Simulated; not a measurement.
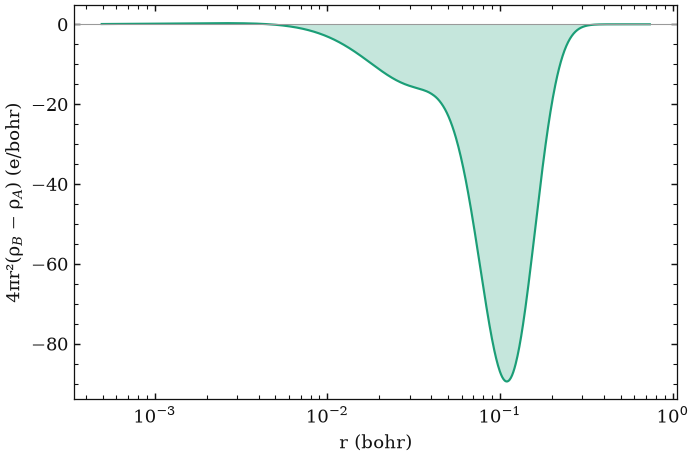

Two charge states of nobelium were computed: No⁷⁸⁺ in [Ar] 3d6 (high spin); No⁸⁸⁺ in [Ne] 3s2 3p2 (high spin). All numbers are computed, not measured: scalar-relativistic Kohn-Sham, PBE, spin-polarised, spherical densities, finite nucleus (the in-house radial solver).

The plot shows the radial density of run B less that of run A; on the logarithmic r axis, areas aren't charges.

Assign A and B and describe the change of the density.

Answer. A is No⁷⁸⁺ in [Ar] 3d6 (high spin); B is No⁸⁸⁺ in [Ne] 3s2 3p2 (high spin). B holds hardly more charge than A anywhere and 10 electrons fewer where it is negative (most at r = 0.11 bohr), a net change of −10. The energy of B less that of A is 119.4 keV.

Of two timed runs behind this, the shorter took 0.13 s of wall time and the longer 0.16 s, on one thread (processor not recorded).
